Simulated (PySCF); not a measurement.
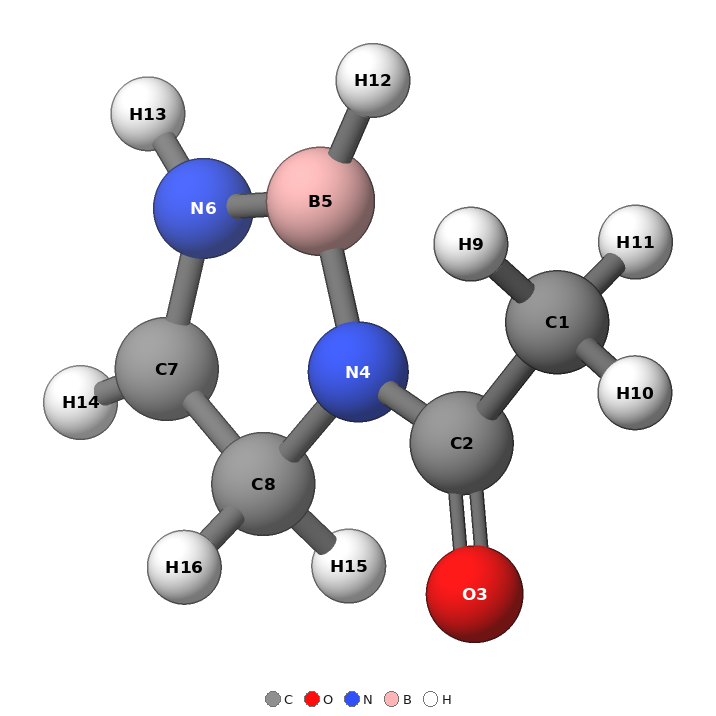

State: neutral, doublet. Computed geometry: GFN2-xTB optimisation. No frequency run is at hand to confirm it as a minimum. Level of theory: UKS B3LYP, pcH-1 on B C H N O, non-relativistic (PySCF 2.14.0). Fermi-contact and spin-dipolar terms alone, no spin-orbit part.

**Which nucleus has the largest dipolar (anisotropic) hyperfine coupling?**

13C at C7: principal values −71.3, −70.3, 141.6 MHz.

List the isotropic and dipolar parts for the nuclei with the largest dipolar parts, one of each equivalent set.

| atom | isotope | a_iso (MHz) | dipolar part (MHz) |
| --- | --- | --- | --- |
| C7 | 13C | 73.6 | −71.3, −70.3, 141.6 |
| H14 | 1H | −59.9 | −34.8, 1.3, 33.4 |
| B5 | 11B | 4.3 | −8.3, −4.7, 13.0 |
| H13 | 1H | −6.3 | −5.9, −4.3, 10.2 |
| N6 | 14N | −3.7 | −4.8, −4.1, 8.9 |
| H15 | 1H | 116.9 | −4.1, −3.2, 7.3 |
| H12 | 1H | −11.2 | −5.3, −1.0, 6.3 |
| O3 | 17O | −0.7 | −4.0, 1.8, 2.2 |

The geometry is semi-empirical. Around B such bond lengths and angles can be off by a tenth of an ångström or more and by several degrees, and values that hang on the shape move with them.

The PySCF run behind this (16 atoms in its input) took 71 s (wall time) on one thread of Arm Neoverse V1, with a peak memory of 0.97 GiB. The host was shared with other jobs, which can slow a run.
